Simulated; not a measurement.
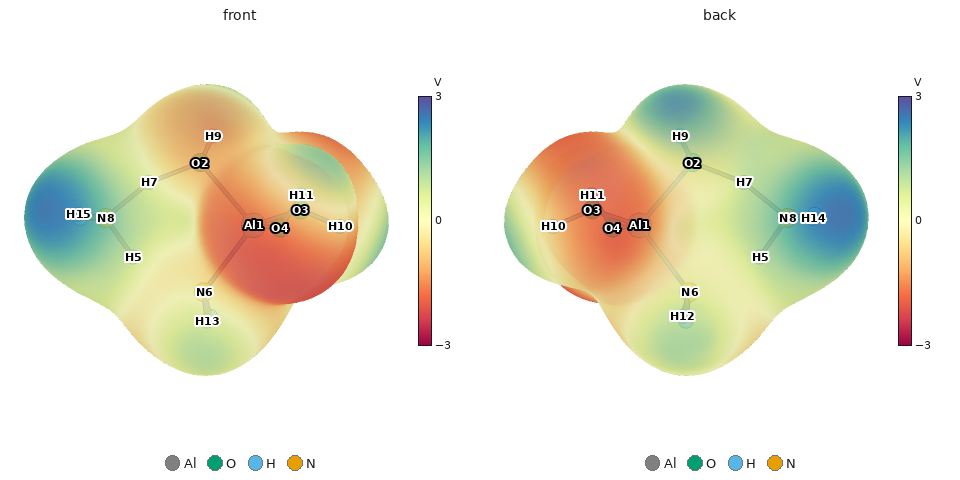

Figure. AlH$_{9}$N$_{2}$O$_{3}$. The molecular electrostatic potential painted on the density surface at 0.002 e/bohr³, seen from the front and from behind; the colour scale runs from red (negative) to blue (positive).

A transition-state structure; geometry: PBE0-D4/def2-TZVP.

Method: RKS PBE0-D4/def2-TZVPP.

Input

```
crystal:
  periodic: [false, false, false]
  atoms:
    - {symbol: Al, position_ang: [-0.532662, -0.246731, -0.958754]}
    - {symbol: O, position_ang: [-0.506668, -1.183684, 0.635922]}
    - {symbol: O, position_ang: [0.103428, -1.487993, -1.985455]}
    - {symbol: O, position_ang: [-2.083117, 0.448325, -1.248770]}
    - {symbol: H, position_ang: [0.893385, 0.930588, 1.127736]}
    - {symbol: N, position_ang: [0.607777, 1.186014, -0.585125]}
    - {symbol: H, position_ang: [0.156253, -0.561481, 1.469465]}
    - {symbol: N, position_ang: [0.805371, 0.353785, 2.025139]}
    - {symbol: H, position_ang: [-0.252881, -2.100176, 0.505537]}
    - {symbol: H, position_ang: [-0.003070, -1.447706, -2.932845]}
    - {symbol: H, position_ang: [-2.865364, -0.095328, -1.308409]}
    - {symbol: H, position_ang: [1.488952, 1.167194, -1.084549]}
    - {symbol: H, position_ang: [0.185120, 2.085518, -0.782979]}
    - {symbol: H, position_ang: [1.713685, 0.094546, 2.387325]}
    - {symbol: H, position_ang: [0.289591, 0.857129, 2.735762]}
basis:
  gaussian: {orbitals: def2-TZVPP}
hamiltonian: {xc: pbe0, dispersion: d4}
output: {orbitals: {seedname: orbitals}}
```

Launched as:

```sh
dft run in.yaml --threads 4 --pin off --events-out ev --progress --plain --max-ram 66560MiB --backend cuda --devices 0, --max-vram 37GiB
```

**Where is the surface potential most negative and most positive?**

The most negative region (about −2.2 V, or −51 kcal/mol for a unit charge) lies over O4, the most positive (about +2.5 V, or +58 kcal/mol for a unit charge) over H14 and H15. O4 is a likely acceptor of a hydrogen bond.

Time and hardware: the PBE0-D4/def2-TZVPP run behind this (15 atoms in its input) took 6.5 s on one NVIDIA H100 GPU, with 4 threads of AMD EPYC 7R13. The host and GPU were shared, so the time is rough. The program was a development build.
